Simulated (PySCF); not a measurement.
**C$_{5}$H$_{9}$N (SMILES C=CN=C(C)C): density, localisation and related maps**

```yaml
atoms:
  - { symbol: C, position_ang: [2.3761, -0.6170, 0.0951] }
  - { symbol: C, position_ang: [1.6386, 0.2382, 0.7969] }
  - { symbol: N, position_ang: [0.5165, 0.8866, 0.3510] }
  - { symbol: C, position_ang: [-0.5713, 0.3805, -0.0336] }
  - { symbol: C, position_ang: [-0.9280, -1.0796, 0.0151] }
  - { symbol: C, position_ang: [-1.6335, 1.2946, -0.5599] }
  - { symbol: H, position_ang: [2.0780, -0.9419, -0.8873] }
  - { symbol: H, position_ang: [3.3210, -0.9740, 0.4627] }
  - { symbol: H, position_ang: [1.9723, 0.6018, 1.7621] }
  - { symbol: H, position_ang: [-1.9156, -1.2118, 0.4524] }
  - { symbol: H, position_ang: [-0.1942, -1.6368, 0.5931] }
  - { symbol: H, position_ang: [-0.9525, -1.4823, -0.9968] }
  - { symbol: H, position_ang: [-1.2622, 2.3139, -0.6067] }
  - { symbol: H, position_ang: [-2.5085, 1.2614, 0.0880] }
  - { symbol: H, position_ang: [-1.9411, 0.9743, -1.5540] }
```

Geometry: GFN2-xTB.

Method: PySCF 2.14.0, PBE0/pcSseg-1, SCF density, gas phase, non-relativistic.

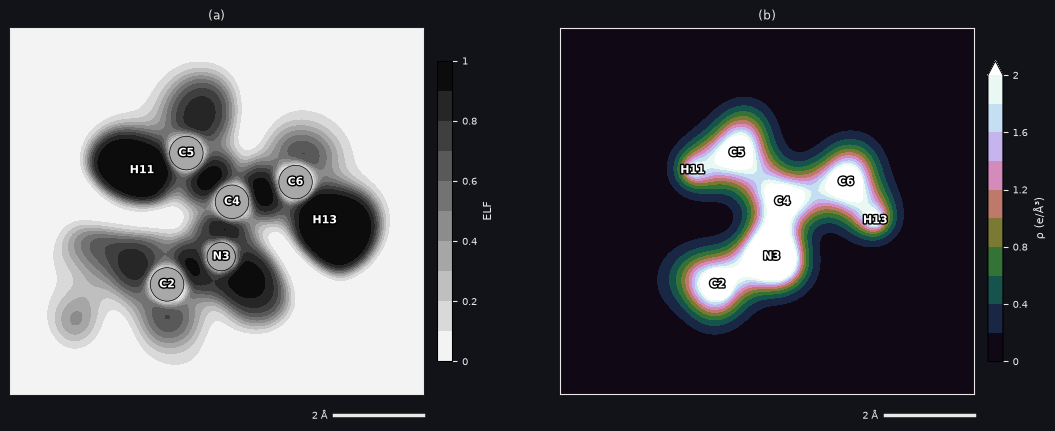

Figure 1. (a) ELF; (b) electron density on the plane of atoms C4, C6 and H13. Grey discs cover the atomic cores in the ELF map.

What does the map show?

- The plane passes through C, N and H nuclei.
- C–N (1.26 Å): ρ is about 2.8 e/Å³ halfway; the ELF peaks at about 0.90 between the atoms: a short, multiple covalent bond.
- C–H (1.09 Å): the density is about 2 e/Å³ at the midpoint; the ELF climbs to about 1 towards the hydrogen, as it does in any bond to H; a covalent bond by its length.
- C–N (1.37 Å): ρ is about 2.2 e/Å³ halfway; the ELF peaks at about 0.95 between the atoms, as expected for localised, covalent bonding.
- C–C (1.50 Å): the density is about 1.8 e/Å³ at the midpoint; the ELF peaks at about 0.95 between the atoms: localised, covalent bonding.
- The ELF also peaks beside N3, away from the bonds: lone-pair regions.

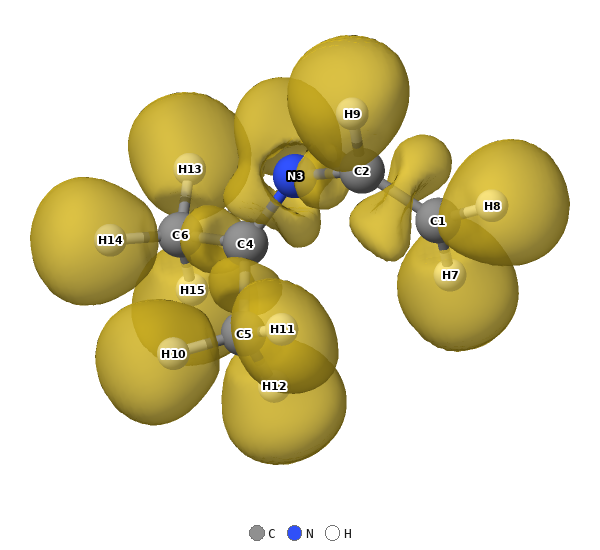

Figure 2. Isosurface of the ELF at 0.75 (yellow), seen at a tilt. Only the valence region is drawn (cores and ρ < 0.01 e/Å³ removed).

Identify the bonds, lone pairs and shells in this picture.

At this value the surface marks out three regions between bonded C–C atoms (shared pairs), nine regions around hydrogen nuclei and one region on N in which the atom's valence shell and bonds are merged.


 C–C (1.33 Å): the ELF peaks at about 0.90 between the atoms; a multiple bond.

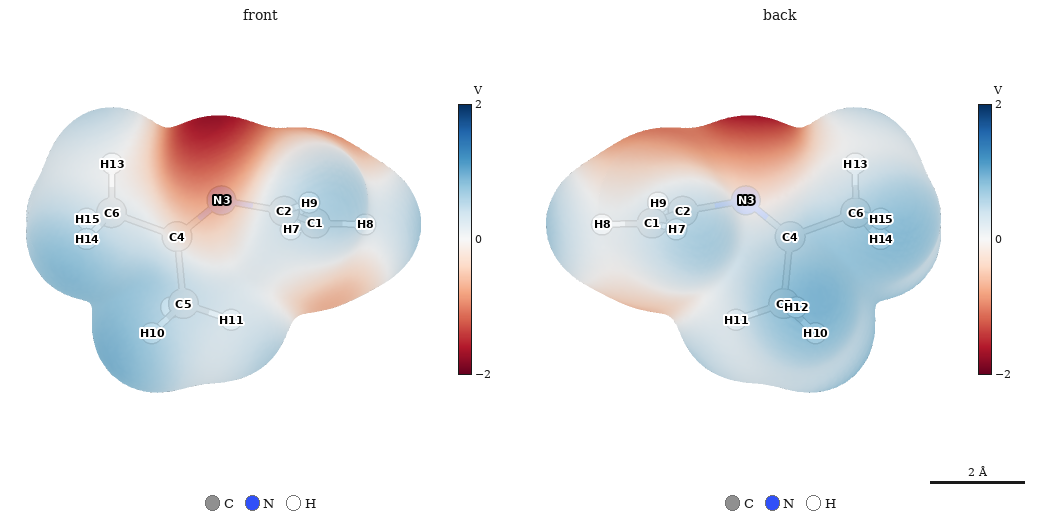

Figure 3. The electrostatic potential painted on the density surface at 0.002 e/bohr³, seen from the front and from behind; red is negative and blue positive.

Describe the electrostatic potential map.

The most negative region (about −1.7 V, or −39 kcal/mol for a unit charge) lies over N3, the most positive (about +0.9 V, or +21 kcal/mol for a unit charge) over H10 and H12. N3 is a likely acceptor of a hydrogen bond.

How polar is the molecule by this calculation?

Its dipole moment is 1.96 D.

Timing: the PBE0/pcSseg-1 NMR shielding run behind this (15 atoms in its input) took 16 s of wall time on one thread of Arm Neoverse V2, with a peak memory of 0.7 GiB. The host was shared with other jobs, which can slow a run.
